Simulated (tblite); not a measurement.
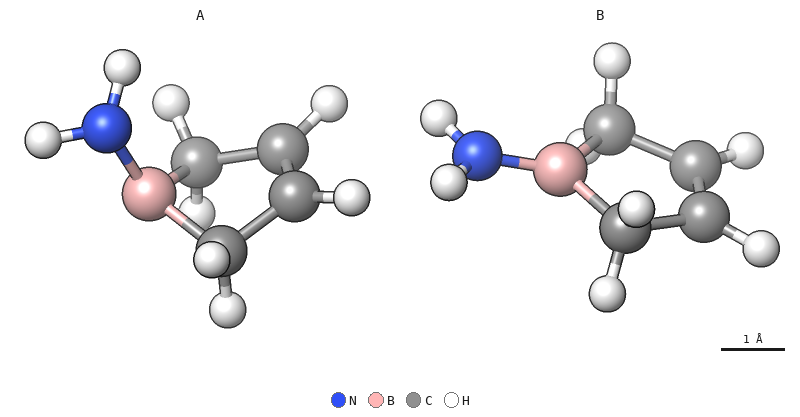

Two geometries of C4H8BN, drawn at one scale. One is the start of a relaxation, the other its converged end. The picture is a ball-and-stick view, seen from a free direction.

Theory: GFN2-xTB geometry optimisation, gas phase (tblite). 

Which of the two is the end point?

Structure B is the relaxed one. The largest move after the best rigid fit is that of an H atom, 1.73 Å. By element the largest moves are H 1.73 Å, N 0.78 Å, C 0.61 Å, B 0.45 Å. Some distances before and after: B–N 1.539 → 1.380 Å, H–N 1.040 → 1.006 Å, C–H 1.112 → 1.080 Å, C–C 1.300 → 1.323 Å. Bond angles that change, for instance: B–N–H 112.0° → 123.8°, H–C–H 115.8° → 105.7°, B–N–H 114.7° → 123.6°. Among other motions, torsion angles change about C–C by about 25°, C–C by about 25°. The energy falls by 1.819 eV in 71 geometry steps.

Timing: the GFN2-xTB geometry optimisation behind this (14 atoms in its input) took 0.53 s on one thread of Arm Neoverse N1, with a peak memory of 0.18 GiB. The host was shared, so the time is rough.
